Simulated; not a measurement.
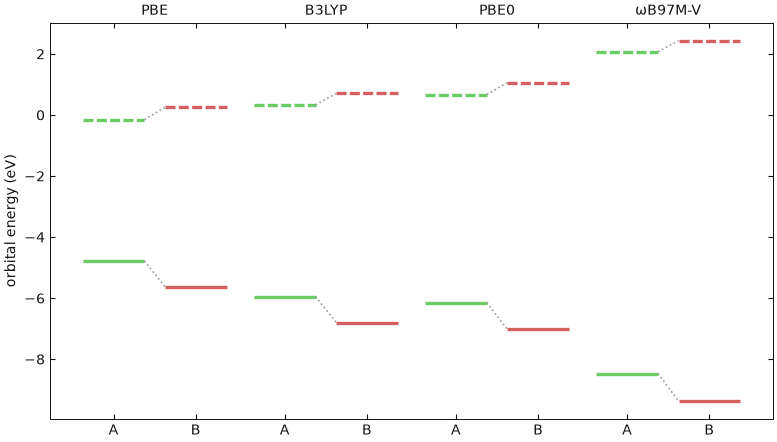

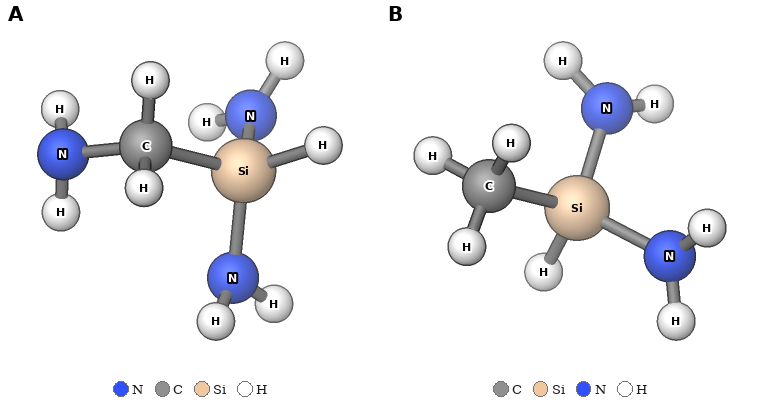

One change: A, CH₉N₃Si (SMILES NC[SiH](N)N), becomes B, CH₈N₂Si (SMILES C[SiH](N)N). NH₂ on C is replaced by H. HOMO (solid) and LUMO (dashed) computed in def2-TZVPP at PBE0-D4/def2-TZVP geometries, both minima by their frequencies, gas phase. Empty levels above zero depend strongly on the basis.

What does the change do to HOMO and LUMO?

Answer. PBE: the HOMO falls by 0.84 eV, the LUMO rises by 0.40 eV, and the separation goes from 4.63 to 5.87 eV. B3LYP: the HOMO falls by 0.85 eV, the LUMO rises by 0.37 eV, and the separation goes from 6.28 to 7.50 eV. PBE0: the HOMO falls by 0.87 eV, the LUMO rises by 0.39 eV, and the separation goes from 6.82 to 8.08 eV. ωB97M-V: the HOMO falls by 0.90 eV, the LUMO rises by 0.36 eV, and the separation goes from 10.54 to 11.81 eV.

Do the functionals agree on the effect?

Answer. They agree on the direction for both levels; the HOMO shift lies between −0.90 and −0.84 eV and the LUMO shift between 0.36 and 0.40 eV, while the separations themselves differ by up to 5.9 eV between functionals.

Known limits of this run: one conformer of each flexible molecule.
